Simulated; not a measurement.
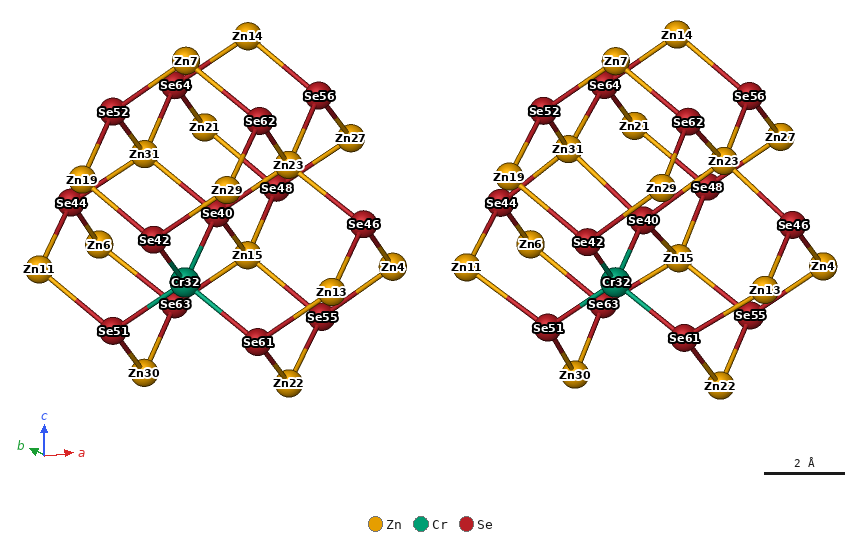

Two geometries of a defect cell of composition Zn31CrSe32 (cell charge +4), drawn at one scale. One is the start of a relaxation, the other its converged end. Style: ball-and-stick. Shown: the atoms within 5.0 Å of the atom that moves most (axes of the cell of the calculation (origin shifted)), slightly off an axis.

All numbers below come from an electronic-structure code, DFT, PBEsol, PAW, plane waves. Set-up: plane-wave cutoff 420 eV; k-point mesh 1 × 1 × 1; mesh shifted by (0.25, 0.25, 0.25); no spin polarisation; atoms relaxed in a fixed cell; force threshold 0.03 eV/Å; at most 80 steps.

Question: Which one is relaxed?

Answer: The right one is the relaxed one. After 5 geometry steps the energy has fallen by 1.283 eV per cell of the calculation. Largest force component: 1.4 eV/Å at the start, 0.018 eV/Å at the end. The atom that moves furthest is Se40 (0.24 Å along [−1 −1 −1]). Largest moves by element: Se 0.24 Å, Zn 0.20 Å, Cr 0.03 Å. The cell doesn't change. Among the contacts that change: Zn23–Se40 2.396 → 2.688 Å, Zn31–Se40 2.405 → 2.691 Å, Cr32–Se40 2.457 → 2.220 Å, Zn15–Se40 2.465 → 2.697 Å. Among the angles between lasting bonds that change: Se40–Zn31–Se44 110.6° → 103.2°, Se40–Zn31–Se52 110.0° → 103.2°, Se40–Zn15–Se55 109.2° → 103.0°.

Limits of the set-up: an element that often carries a moment was run without spin polarisation; the cell is charged, on a uniform background, and energies carry no finite-size correction.

Cost: the PBEsol relaxation behind this (64 atoms in its input) took 5.6 s (wall time) on one NVIDIA GB200 GPU, with 8 threads of Arm Neoverse V2. Launch command: `dft run in.yaml --threads 8 --pin off --max-ram 118750MiB --runs-dir r --events-out ev --progress --plain --backend cuda --devices 0, --max-vram 170GiB`. The host was shared, so the time is rough. The program was a development build.
